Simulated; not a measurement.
# CaO (001) on ZrC(001): work function and capacitance

How does CaO (001) on ZrC(001) act as a gate dielectric or work-function layer?

Calculated with an electronic-structure code; plane-wave DFT, PBE-D3(BJ), built-in PAW, in the first sound run; inputs show where later runs differ.

## 1. The structure

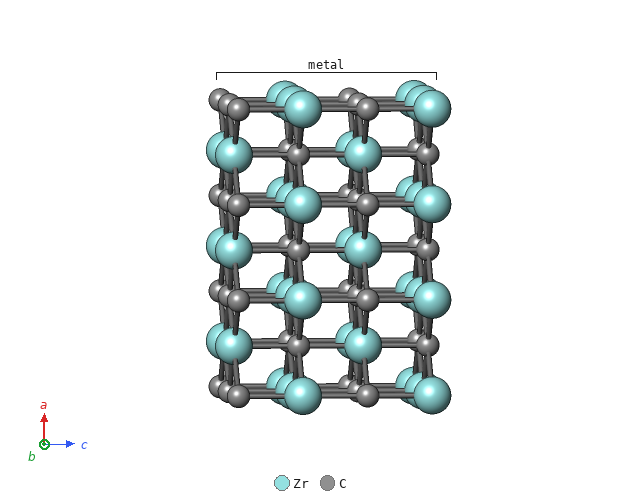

The cell as given, from the side, with the c axis across the page (zirconium light teal, carbon grey). 3×2×1 cells are drawn. Some periodic images of atoms are drawn too.

The cell holds 8 atoms: 4 Zr and 4 C. Cell: a = 3.401 Å, b = 3.401 Å, c = 24.921 Å, α = 90.0°, β = 90.0°, γ = 90.0°. Vacuum lies along c.

## 2. The bare metal

The metal alone, strained to the film's lattice, gives the work function from which the change is counted. The dipole correction removes the false field that a one-sided slab makes across the periodic vacuum, so each face gets a flat vacuum level of its own.

input.yaml reads:

```yaml
crystal:
  lattice:
    - [3.40118362, 0.0, 0.0]
    - [0.0, 3.40118362, 0.0]
    - [0.0, 0.0, 24.920721004]
  atoms:
    - { symbol: Zr, position: [0.5, 0.5, 0.3611452493] }
    - { symbol: C, position: [0.0, 0.0, 0.3611452493] }
    - { symbol: Zr, position: [0.0, 0.0, 0.4537150831] }
    - { symbol: C, position: [0.5, 0.5, 0.4537150831] }
    - { symbol: Zr, position: [0.5, 0.5, 0.5462849169] }
    - { symbol: C, position: [0.0, 0.0, 0.5462849169] }
    - { symbol: Zr, position: [0.0, 0.0, 0.6388547507] }
    - { symbol: C, position: [0.5, 0.5, 0.6388547507] }
kpoints:
  mp_grid: { grid: [10, 10, 1] }
hamiltonian:
  xc: pbe
  dispersion: d3bj
scf:
  occupations: { method: fermi_dirac, width: 0.1 }
  convergence: { dr2_threshold: 1.0e-09 }
efield:
  axis: 3
  dipole_correction: true
  ramp_position: 0.97
  ramp_width: 0.06
relax:
  f_tol: 0.01
  max_steps: 90
  constraints: [{ sites: [0, 1, 2, 3] }]
output:
  write_potential: true
  write_density: true
  volumetric_format: npy
```

Command:

```console
dft run input.yaml --threads 4 --pin off --max-ram 8192MiB --backend cpu --events-out ev --progress --plain --runs-dir out
```

Numbers of over 12 decimals in the logs are rounded to 6 here.

What it wrote:

```text
Engine: dft, aarch64-unknown-linux-gnu
Pseudopotentials: kind: paw
Pseudopotential: Zr, paw, valence charge 12, recommended cutoff 420 eV (normal), Zr.paw
Pseudopotential: C, paw, valence charge 4, recommended cutoff 420 eV (normal), C.paw
Functional definition: PBE
  parameter kappa = 0.804
  parameter beta = 0.066725
  exchange = pbe_x(kappa = kappa, mu = beta*pi^2/3)
  correlation = pbe_c(beta = beta)
Crystal: 8 atoms, lattice volume = 288.284 Å³
Basis set: ecut = 420 eV, 5639 PW (Γ), exchange–correlation on 48×48×360 points (8 copies of the dense FFT grid, shifted against one another)
Bands: 40, of which v1, the nominal top of the filled ones, is band 32 counted from 1 (31 counted from 0)
Symmetry: 8 space group operations
k-points: 21 of 100
Non-local potential: Zr, projectors of the file, l = 0: 3, l = 1: 2, l = 2: 2, l = 3: 2
Non-local potential: C, projectors of the file, l = 0: 2, l = 1: 2, l = 2: 1
PAW form: soft (Blöchl's): semilocal exchange-correlation on the pseudo side does not see the compensation charge
PAW one-centre angular grid: Zr, 590 points (default); XC on 64 Gauss nodes
PAW one-centre angular grid: C, 110 points (default); XC on 64 Gauss nodes
Initial density: superposition of atomic densities (neutral atoms: chi_scale 0, normalization atom), corrected by the library's trained network
Initial wavefunctions: pseudopotential atomic-orbital guess
Functional: x = pbe(κ = 0.804, μ = 0.219515), c = pbe(β = 0.066725)
SCF iter   1: F=—  HF=-17745.689508 eV  |F-HF|=—  |Δ(HF+E_count)|=         —  Δρ=2.40e-3  dr2=1.52e-1  ethr=1.77e-3  p=0.000 e·Å  D=5.15e-14 V/Å  ΔV_dip=-0.00 eV  dr2_dipole=1.45e-6  V_vac-E_F(+/−)=3.49/3.49 eV  ⟨swp⟩=8.1  Hψ=3964  notcnv=0
efield: sawtooth ramp at fractional position 0.9700 (set: `efield.ramp_position`, or a place that a band, a saddle search or an elastic batch's reference lends), width 0.0600; the density the first Hamiltonian is built on has a dipole p = 0.000 e·Å; the dipole correction subtracts the counter field D = 5.15e-14 V/Å, which shifts the + side's vacuum level by -0.00 eV against the − side's; the planar-averaged density in the ramp window peaks in size at 1.0e-5 e/Å³
preconditioner: auto → LDOS  [metal: Δε(μ)=0.128 eV  Ē_g=6.445 eV  σ=0.100 eV  W_gap=0.31  n_scr=52 (ndim 8)  ℏωp=12.4 eV  f_vac=0.563  D(μ)=1.22/eV (n_scr^D=6)  β→1.0]
SCF iter   2: F=—  HF=-17745.707719 eV  |F-HF|=—  |Δ(HF+E_count)|=   1.82e-2  Δρ=3.06e-3  dr2=3.16e-1  ethr=2.37e-4  p=-0.000 e·Å  D=-2.74e-4 V/Å  ΔV_dip=0.01 eV  dr2_dipole=4.85e-6  V_vac-E_F(+/−)=3.93/3.92 eV  ⟨swp⟩=2.8  Hψ=1509  notcnv=0  defer=10
SCF iter   3: F=—  HF=-17745.676939 eV  |F-HF|=—  |Δ(HF+E_count)|=   3.08e-2  Δρ=7.36e-4  dr2=1.11e-2  ethr=2.37e-4  p=-0.000 e·Å  D=-1.31e-4 V/Å  ΔV_dip=0.00 eV  dr2_dipole=7.84e-7  V_vac-E_F(+/−)=3.74/3.74 eV  ⟨swp⟩=2.0  Hψ=1153  notcnv=0  defer=10
SCF iter   4: F=—  HF=-17745.676391 eV  |F-HF|=—  |Δ(HF+E_count)|=   5.48e-4  Δρ=2.48e-4  dr2=2.36e-4  ethr=1.73e-5  p=0.000 e·Å  D=2.12e-5 V/Å  ΔV_dip=-0.00 eV  dr2_dipole=4.67e-8  V_vac-E_F(+/−)=3.71/3.71 eV  ⟨swp⟩=2.3  Hψ=1253  notcnv=0  defer=10
SCF iter   5: F=—  HF=-17745.676345 eV  |F-HF|=—  |Δ(HF+E_count)|=   4.61e-5  Δρ=6.18e-5  dr2=1.05e-5  ethr=3.68e-7  p=0.000 e·Å  D=1.81e-6 V/Å  ΔV_dip=-0.00 eV  dr2_dipole=5.21e-10  V_vac-E_F(+/−)=3.71/3.71 eV  ⟨swp⟩=2.6  Hψ=1415  notcnv=0  defer=10
SCF iter   6: F=—  HF=-17745.676352 eV  |F-HF|=—  |Δ(HF+E_count)|=   7.67e-6  Δρ=5.00e-5  dr2=1.21e-5  ethr=1.64e-8  p=-0.000 e·Å  D=-1.73e-6 V/Å  ΔV_dip=0.00 eV  dr2_dipole=1.63e-11  V_vac-E_F(+/−)=3.71/3.71 eV  ⟨swp⟩=2.6  Hψ=1570  notcnv=0  defer=10
SCF iter   7: F=—  HF=-17745.676345 eV  |F-HF|=—  |Δ(HF+E_count)|=   7.87e-6  Δρ=1.28e-5  dr2=5.67e-7  ethr=1.64e-8  p=-0.000 e·Å  D=-2.17e-6 V/Å  ΔV_dip=0.00 eV  dr2_dipole=2.26e-10  V_vac-E_F(+/−)=3.71/3.71 eV  ⟨swp⟩=2.0  Hψ=1368  notcnv=0  defer=10
SCF iter   8: F=—  HF=-17745.676413 eV  |F-HF|=—  |Δ(HF+E_count)|=   6.79e-5  Δρ=3.42e-6  dr2=4.22e-8  ethr=8.86e-10  p=0.000 e·Å  D=1.50e-7 V/Å  ΔV_dip=-0.00 eV  dr2_dipole=5.23e-12  V_vac-E_F(+/−)=3.71/3.71 eV  ⟨swp⟩=3.0  Hψ=1686  notcnv=0  defer=7
SCF iter   9: F=—  HF=-17745.676413 eV  |F-HF|=—  |Δ(HF+E_count)|=   1.39e-8  Δρ=7.17e-7  dr2=2.37e-9  ethr=6.59e-11  p=-0.000 e·Å  D=-1.74e-8 V/Å  ΔV_dip=0.00 eV  dr2_dipole=2.96e-14  V_vac-E_F(+/−)=3.71/3.71 eV  ⟨swp⟩=2.2  Hψ=1278  notcnv=0  defer=7
SCF iter  10: F=-17745.676413 eV  HF=-17745.676413 eV  |F-HF|=1.31e-10  |Δ(HF+E_count)|=   2.31e-9  Δρ=2.56e-7  dr2=2.68e-10  ethr=1.56e-12  p=0.000 e·Å  D=2.41e-9 V/Å  ΔV_dip=-0.00 eV  dr2_dipole=7.87e-15  V_vac-E_F(+/−)=3.71/3.71 eV  ⟨swp⟩=8.6  Hψ=5226  notcnv=0
SCF 1 converged in 10 iterations: F = -17745.676413 eV  dr2 = 2.68e-10
  greatest PAW one-centre occupation: 0.996 electrons in one spin orbital (limit 2), on the Zr atom at site 0 (counted from 0), in its partial waves of l = 0
relax step   1: F+E_penalty+E_count = -17745.67641256 eV  Δ(F+E_penalty+E_count) = +0.000e0 eV  max|allowed force component| = 1.156e0 eV/Å  Δτ_max = 0.0000 Å  (10 SCF iters, accepted)
Initial density: handed on by an earlier stage of this run
Initial wavefunctions: those handed on with the density
iter 1 solved again at ethr=4.51e-4 eV; its pass at ethr=3.10e-3 eV (dr2=2.89e-1 eV) is discarded
SCF iter   1: F=—  HF=-17745.634705 eV  |F-HF|=—  |Δ(HF+E_count)|=         —  Δρ=7.35e-3  dr2=3.05e-1  ethr=4.51e-4  p=0.000 e·Å  D=2.68e-8 V/Å  ΔV_dip=-0.00 eV  dr2_dipole=6.51e-2  V_vac-E_F(+/−)=3.81/3.81 eV  ⟨swp⟩=1.6  Hψ=3157  notcnv=0  defer=8
efield: sawtooth ramp at fractional position 0.9700 (set: `efield.ramp_position`, or a place that a band, a saddle search or an elastic batch's reference lends), width 0.0600; the density the first Hamiltonian is built on has a dipole p = 0.000 e·Å; the dipole correction subtracts the counter field D = 2.68e-8 V/Å, which shifts the + side's vacuum level by -0.00 eV against the − side's; the planar-averaged density in the ramp window peaks in size at 3.9e-7 e/Å³
preconditioner: auto → LDOS  [metal: Δε(μ)=0.132 eV  Ē_g=6.553 eV  σ=0.100 eV  W_gap=0.30  n_scr=52 (ndim 8)  ℏωp=12.4 eV  f_vac=0.571  D(μ)=1.28/eV (n_scr^D=6)  β→1.0]
SCF iter   2: F=—  HF=-17745.675527 eV  |F-HF|=—  |Δ(HF+E_count)|=   4.08e-2  Δρ=7.81e-3  dr2=4.45e-1  ethr=4.51e-4  p=-0.046 e·Å  D=-2.89e-2 V/Å  ΔV_dip=0.72 eV  dr2_dipole=1.84e-2  V_vac-E_F(+/−)=4.46/3.74 eV  ⟨swp⟩=3.3  Hψ=1670  notcnv=0  defer=8
[...]
SCF iter   5: F=—  HF=-17745.728116 eV  |F-HF|=—  |Δ(HF+E_count)|=   3.54e-5  Δρ=5.73e-5  dr2=1.31e-5  ethr=3.19e-7  p=-0.019 e·Å  D=-1.19e-2 V/Å  ΔV_dip=0.30 eV  dr2_dipole=7.23e-8  V_vac-E_F(+/−)=4.02/3.72 eV  ⟨swp⟩=2.7  Hψ=1379  notcnv=0  defer=8
SCF iter   6: F=—  HF=-17745.728132 eV  |F-HF|=—  |Δ(HF+E_count)|=   1.61e-5  Δρ=1.14e-5  dr2=9.63e-7  ethr=2.05e-8  p=-0.019 e·Å  D=-1.20e-2 V/Å  ΔV_dip=0.30 eV  dr2_dipole=1.65e-8  V_vac-E_F(+/−)=4.02/3.72 eV  ⟨swp⟩=2.1  Hψ=1205  notcnv=0  defer=8
SCF iter   7: F=—  HF=-17745.728201 eV  |F-HF|=—  |Δ(HF+E_count)|=   6.90e-5  Δρ=4.26e-6  dr2=1.00e-7  ethr=1.50e-9  p=-0.019 e·Å  D=-1.20e-2 V/Å  ΔV_dip=0.30 eV  dr2_dipole=4.61e-12  V_vac-E_F(+/−)=4.02/3.72 eV  ⟨swp⟩=2.0  Hψ=1201  notcnv=0  defer=8
SCF iter   8: F=—  HF=-17745.728201 eV  |F-HF|=—  |Δ(HF+E_count)|=   4.20e-8  Δρ=1.12e-6  dr2=3.38e-9  ethr=1.57e-10  p=-0.019 e·Å  D=-1.20e-2 V/Å  ΔV_dip=0.30 eV  dr2_dipole=1.22e-10  V_vac-E_F(+/−)=4.02/3.72 eV  ⟨swp⟩=2.1  Hψ=1185  notcnv=0  defer=8
SCF iter   9: F=-17745.728201 eV  HF=-17745.728201 eV  |F-HF|=1.08e-9  |Δ(HF+E_count)|=   1.29e-8  Δρ=3.42e-7  dr2=2.99e-10  ethr=1.56e-12  p=-0.019 e·Å  D=-1.20e-2 V/Å  ΔV_dip=0.30 eV  dr2_dipole=1.35e-13  V_vac-E_F(+/−)=4.02/3.72 eV  ⟨swp⟩=9.0  Hψ=5426  notcnv=0
SCF 3 converged in 9 iterations: F = -17745.728201 eV  dr2 = 2.99e-10
relax step   3: F+E_penalty+E_count = -17745.72820087 eV  Δ(F+E_penalty+E_count) = -5.179e-2 eV  max|allowed force component| = 8.593e-2 eV/Å  Δτ_max = 0.0873 Å  (9 SCF iters, accepted)
[...]
relax step   4: F+E_penalty+E_count = -17745.72872334 eV  Δ(F+E_penalty+E_count) = -5.225e-4 eV  max|allowed force component| = 2.935e-2 eV/Å  Δτ_max = 0.0071 Å  (7 SCF iters, accepted)
SCF iter   1: F=—  HF=-17745.728722 eV  |F-HF|=—  |Δ(HF+E_count)|=         —  Δρ=1.18e-4  dr2=8.19e-5  ethr=6.55e-7  p=-0.018 e·Å  D=-1.11e-2 V/Å  ΔV_dip=0.28 eV  dr2_dipole=1.83e-6  V_vac-E_F(+/−)=3.99/3.72 eV  ⟨swp⟩=2.0  Hψ=1497  notcnv=0  defer=8
efield: sawtooth ramp at fractional position 0.9700 (set: `efield.ramp_position`, or a place that a band, a saddle search or an elastic batch's reference lends), width 0.0600; the density the first Hamiltonian is built on has a dipole p = -0.018 e·Å; the dipole correction subtracts the counter field D = -1.11e-2 V/Å, which shifts the + side's vacuum level by +0.28 eV against the − side's; the planar-averaged density in the ramp window peaks in size at 1.7e-7 e/Å³
preconditioner: auto → LDOS  [metal: Δε(μ)=0.138 eV  Ē_g=6.517 eV  σ=0.100 eV  W_gap=0.33  n_scr=52 (ndim 8)  ℏωp=12.4 eV  f_vac=0.566  D(μ)=1.24/eV (n_scr^D=6)  β→1.0]
SCF iter   2: F=—  HF=-17745.728745 eV  |F-HF|=—  |Δ(HF+E_count)|=   2.30e-5  Δρ=1.22e-4  dr2=1.46e-4  ethr=1.28e-7  p=-0.019 e·Å  D=-1.19e-2 V/Å  ΔV_dip=0.30 eV  dr2_dipole=2.42e-6  V_vac-E_F(+/−)=4.01/3.72 eV  ⟨swp⟩=2.6  Hψ=1599  notcnv=0  defer=8
SCF iter   3: F=—  HF=-17745.728714 eV  |F-HF|=—  |Δ(HF+E_count)|=   3.08e-5  Δρ=2.25e-5  dr2=4.25e-6  ethr=1.28e-7  p=-0.018 e·Å  D=-1.14e-2 V/Å  ΔV_dip=0.29 eV  dr2_dipole=1.21e-7  V_vac-E_F(+/−)=4.00/3.72 eV  ⟨swp⟩=2.0  Hψ=1397  notcnv=0  defer=8
SCF iter   4: F=—  HF=-17745.728782 eV  |F-HF|=—  |Δ(HF+E_count)|=   6.81e-5  Δρ=4.75e-6  dr2=2.13e-7  ethr=6.64e-9  p=-0.018 e·Å  D=-1.15e-2 V/Å  ΔV_dip=0.29 eV  dr2_dipole=3.17e-9  V_vac-E_F(+/−)=4.00/3.72 eV  ⟨swp⟩=2.7  Hψ=1512  notcnv=0  defer=8
SCF iter   5: F=—  HF=-17745.728782 eV  |F-HF|=—  |Δ(HF+E_count)|=   1.95e-8  Δρ=1.60e-6  dr2=1.67e-8  ethr=3.33e-10  p=-0.018 e·Å  D=-1.15e-2 V/Å  ΔV_dip=0.29 eV  dr2_dipole=2.25e-10  V_vac-E_F(+/−)=4.00/3.72 eV  ⟨swp⟩=2.5  Hψ=1477  notcnv=0  defer=8
SCF iter   6: F=-17745.728782 eV  HF=-17745.728782 eV  |F-HF|=9.20e-10  |Δ(HF+E_count)|=   4.48e-9  Δρ=4.29e-7  dr2=8.53e-10  ethr=1.56e-12  p=-0.018 e·Å  D=-1.15e-2 V/Å  ΔV_dip=0.29 eV  dr2_dipole=1.90e-12  V_vac-E_F(+/−)=4.00/3.72 eV  ⟨swp⟩=7.0  Hψ=5614  notcnv=0
SCF 5 converged in 6 iterations: F = -17745.728782 eV  dr2 = 8.53e-10
relax step   5: F+E_penalty+E_count = -17745.72878197 eV  Δ(F+E_penalty+E_count) = -5.863e-5 eV  max|allowed force component| = 1.913e-3 eV/Å  Δτ_max = 0.0023 Å  (6 SCF iters, accepted)
NSCF: frozen V_eff on 21 k-points
the band table was solved once a step of the walk had ended and its energy, with any forces and stress, was formed, with the checks that follow a solve (3957 applications of the Hamiltonian). They found nothing against the state; the energy, forces and stress were not computed again (output.eigenvalues in the input reference)
WARN: The output density's exchange-correlation potential varies sharply where the density is thin. Do not read a vacuum level from v_tot or v_xc, or from such a field of the output density. On a cell that repeats whose density bears no net charge and no dipole along the vacuum's axis use v_es (v_loc + v_h of the components); under efield.dipole_correction with no amplitude use v_es + v_field, which holds any externa [...]
SCF converged after 6 iterations
Free energy (F): -17745.728782 eV
Harris-Foulkes:  -17745.728782 eV  (|F-HF|=9.20e-10)
Internal energy: -17745.685646 eV  (E = F + TS)
E sigma→0 (E₀):  -17745.707214 eV
Entropy (-TS):   -0.043136 eV (-5.392 meV/atom)
Fermi energy:    2.945445 eV
Dipole field:    D = -0.011480 V/Å  (p = -0.018290 e·Å, saw-weighted, corrected)
Work function:   Φ+ = 4.0015 eV   Φ− = 3.7154 eV
Levels:          The Fermi level and band energies are counted from a zero that moves with the ramp; work functions are not
--- Per-component energies (eV) ---
  E_band       = -956.978799
  E_kinetic    = 1672.873213
  E_local      = -56922.632633  (includes V_loc(G=0)·N_el)
  E_nonlocal   = 418.218189
  E_hartree    = 27608.682925
  E_xc         = -838.869660
  E_vxc        = -1001.788599  (∫ρ·V_xc dr)
  E_paw        = -12207.428853  (= ΣΔE_a)
  E_vpaw       = -341.003372  (= ΣTr[D̂ρ^β])
  E_aug_tail   = 0.000125  (compensation charges beyond the density's cutoff)
  E_efield     = 0.000105  (sawtooth field / dipole correction)
  E_vefield    = -0.013614  (∫n·V_field dr)
  E_ewald      = 22525.786100
  E_disp       = -2.315157  (pairwise vdW)
  E_smearing   = -0.043136  (= −TS)
  E_closure    = 0.000000  (closes the sum)
  Σ components = -17745.728782   (vs F -17745.728782, Δ=0.00e0)
--- Forces (eV/Å), atoms counted from 1 ---
  atom   1  Zr    -0.00000000     0.00000000     1.14178356
  atom   2  C     -0.00000000     0.00000000    -0.46591924
  atom   3  Zr     0.00000000     0.00000000    -0.01428329
  atom   4  C      0.00000000     0.00000000    -0.66084880
  atom   5  Zr    -0.00000000     0.00000000     0.00067130
  atom   6  C     -0.00000000     0.00000000    -0.00026480
  atom   7  Zr     0.00000000     0.00000000     0.00078664
  atom   8  C     -0.00000000     0.00000000    -0.00191320
  max |Σ_I F_I| component: 1.22e-5 eV/Å
--- Band table (eV; the first three rows and the last of 21) ---
  k-point 0: bands = [... 28 lower, 2.5417, 2.5417, 3.0833, 3.0842, 3.0842, 3.7614, 3.7614, 3.9642, ... 4 higher]
  k-point 1: bands = [... 28 lower, 2.1757, 2.5983, 2.7278, 3.0930, 3.1011, 3.3862, 3.7774, 4.4734, ... 4 higher]
  k-point 2: bands = [... 28 lower, 1.6177, 1.8236, 1.9805, 2.1553, 3.8411, 4.1471, 4.4247, 4.7763, ... 4 higher]
  k-point 20: bands = [... 28 lower, 2.3834, 2.3834, 2.8260, 2.8260, 2.8852, 3.0224, 4.7576, 4.7576, ... 4 higher]
--- Relaxed structure (5 steps of the walk, 4 accepted, 0 SCFs on fresh bases) ---
  F+E_penalty+E_count = -17745.72878197 eV   max|allowed force component| = 1.913e-3 eV/Å
  atoms:
    - { symbol: Zr, position: [0.500000, 0.500000, 0.361145] }
    - { symbol: C, position: [0.0, 0.0, 0.361145] }
    - { symbol: Zr, position: [0.0, 0.0, 0.453715] }
    - { symbol: C, position: [0.500000, 0.500000, 0.453715] }
    - { symbol: Zr, position: [0.500000, 0.500000, 0.545521] }
    - { symbol: C, position: [0, 0.0, 0.546723] }
    - { symbol: Zr, position: [0, 0.0, 0.635559] }
    - { symbol: C, position: [0.500000, 0.500000, 0.638514] }
```

Wall time 24 s (4 threads of Arm Neoverse V2, shared host); peak memory 0.68 GiB.

Step by step:

```
step  energy less that of the first step (eV)  largest force component (eV/Å)
   1                                   0.0000                          1.1559
   2                                   0.0720                          1.9407
   3                                  -0.0518                          0.0859
   4                                  -0.0523                          0.0294
   5                                  -0.0524                          0.0019
```

Relaxation step 2 was tried and not accepted.

Forces are held to the 8 operations that the run works with; a distortion that breaks them can't arise in this run.

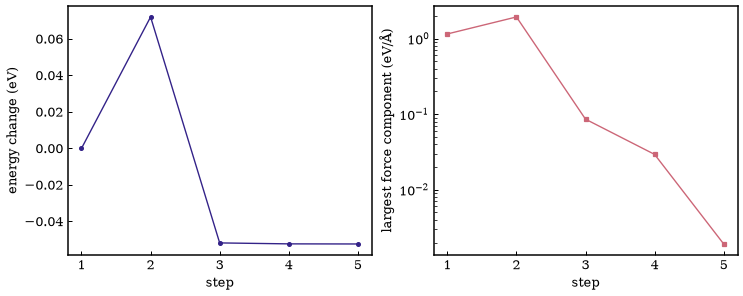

Energy and largest force along the relaxation.

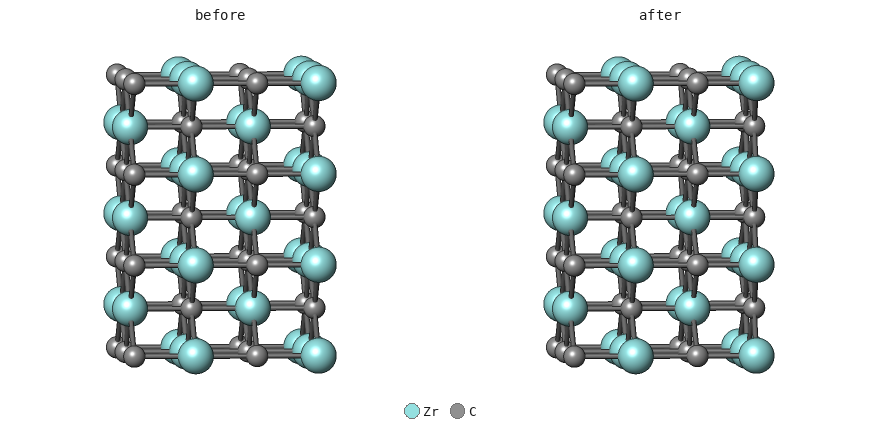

Before and after, at one scale.

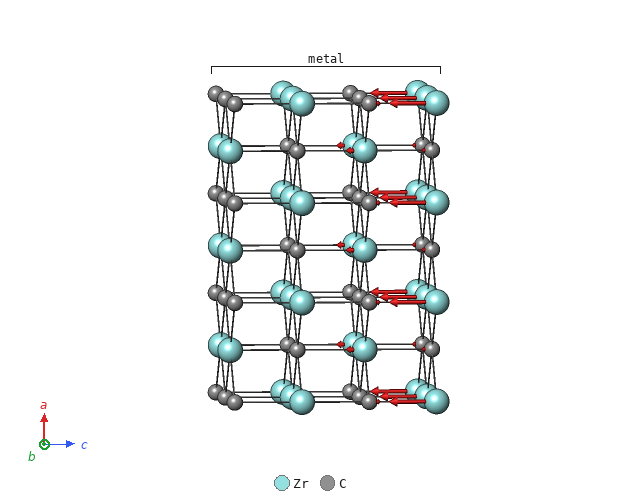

Displacements in the relaxation, exaggerated; the longest in the cell stands for 0.08 Å. 3×2×1 cells are drawn. Some periodic images of atoms are drawn too.

The atoms that moved most (Å):

```
atom     dx     dy      dz  length
 Zr7  0.000  0.000  -0.082   0.082
 Zr5  0.000  0.000  -0.019   0.019
  C6  0.000  0.000   0.011   0.011
  C8  0.000  0.000  -0.008   0.008
```

This step gave:

```
energy at zero smearing        : -17745.7072 eV
work function, upper face      : 4.001 eV
work function, lower face      : 3.715 eV
dipole along the normal        : -0.01829 e·Å
step between the vacuum levels : 0.2861 eV
```

Running mean over 2.307 and then 2.405 Å of the planar mean; the ramp of the sawtooth is left out. Table of electron's electrostatic potential energy less the Fermi level by z:

```
z (Å)  electron's electrostatic potential energy less the Fermi level (eV)
    4                                                                 3.71
    6                                                                 3.42
    8                                                                -3.69
   10                                                                -9.00
   12                                                                -9.17
   14                                                                -9.27
   16                                                                -7.41
   18                                                                 1.99
   20                                                                 3.98
```

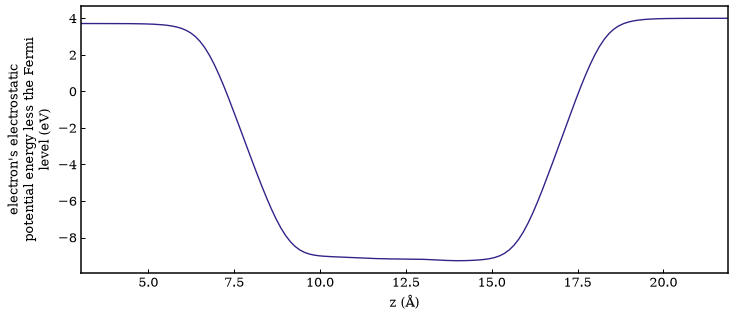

Electron's electrostatic potential energy less the Fermi level against z.

The relaxation took 5 steps and lowered the energy by 0.052 eV; the largest force on the free atoms ends at 0.0019 eV/Å.

The work function of the upper face is 4.00 eV.

(Part 1 of 5 ends here.)

[Logs are printed without paths, hosts, clocks, repeated set-up lines and the standing remarks that a program may print on its own settings, such as how far it seeks lower states.]

[Hosts, paths, dates, database ids (printed as entryN), source tags and the programs' standing remarks are cut or masked in the printed files.]

[Maps of the electrostatic potential energy from the program leave out the sawtooth potential of an applied field or a dipole correction, so their vacuum need not be flat; planar profiles and work functions include it.]
